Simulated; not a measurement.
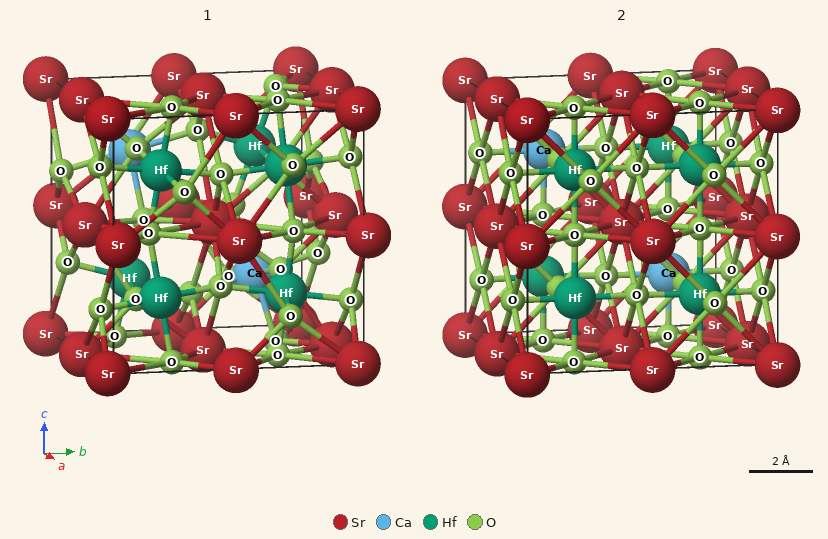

Two geometries of a defect cell of composition Sr8Ca2Hf6O24, drawn at one scale. One is the start of a relaxation, the other its converged end. A ball-and-stick model of the cell of the calculation, reduced to other axes, seen slightly off an axis. Lengths and directions refer to the drawn axes.

Computed with DFT, PBEsol, PAW, plane waves. Set-up: plane-wave cutoff 420 eV; k-point mesh 1 × 1 × 1; mesh shifted by (0.25, 0.25, 0.25); no spin polarisation; atoms relaxed in a fixed cell; force threshold 0.03 eV/Å; at most 80 steps.

Which of the two is the end point?

Answer. Structure 1 is the relaxed one. The atom that moves furthest is an O atom (0.70 Å roughly along [1 3 −1]). Largest moves by element: O 0.70 Å, Sr 0.28 Å, Hf 0.06 Å, Ca 0.04 Å. The cell stays as it was. Among the contacts that change: O–Sr 2.905 → 3.659 Å, O–Sr 2.933 → 3.643 Å, O–Sr 2.884 → 3.579 Å, O–Sr 2.903 → 3.582 Å. Bond angles that change, for instance: Ca–O–Hf 179.1° → 143.5°, Ca–O–Hf 178.8° → 143.3°, Ca–O–Hf 177.7° → 142.9°. The energy falls by 4.899 eV per cell of the calculation in 10 geometry steps. The largest force component goes from 3.7 to 0.017 eV/Å.

Limits of the set-up: the periodic images lie only 8.2 Å apart, so the values are limited by the cell's size.

The PBEsol relaxation behind this (40 atoms in its input) took 59 s on 7 threads of Arm Neoverse V2. Command: `dft run in.yaml --threads 7 --pin off --max-ram 13300MiB --runs-dir r --events-out ev --progress --plain`. The host was shared with other jobs. The program was a development build.
